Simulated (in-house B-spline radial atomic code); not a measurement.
The He⁺ ion; electrons: 1s1 (high spin). All runs are non-relativistic, spin-polarised and spherical, computed with an in-house B-spline radial code. Hartree-Fock is the average over the configuration. Wanted, and plotted below: the mean radius (bohr) of the 1s up orbital by 5 methods.

The most compact is Hartree-Fock (0.7500) and the most diffuse LDA (VWN5) (0.7716), a spread of 2.8 %. In order (bohr): Hartree-Fock (0.7500), OLYP (0.7576), PBE (0.7606), AM05 (0.7674), LDA (VWN5) (0.7716).

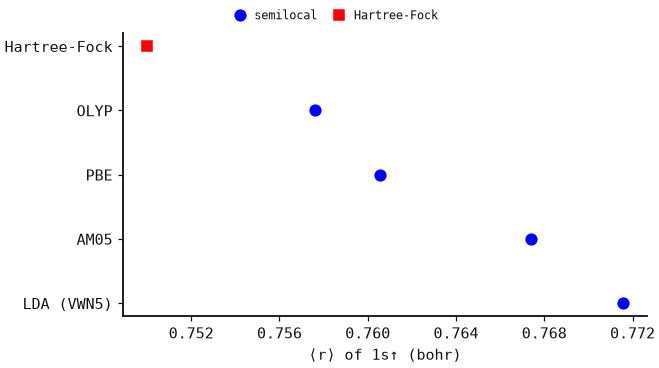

Cost: 5 timed runs behind this needed 0.03 to 0.53 s of wall time each (median 0.05 s), on one thread (processor not recorded).
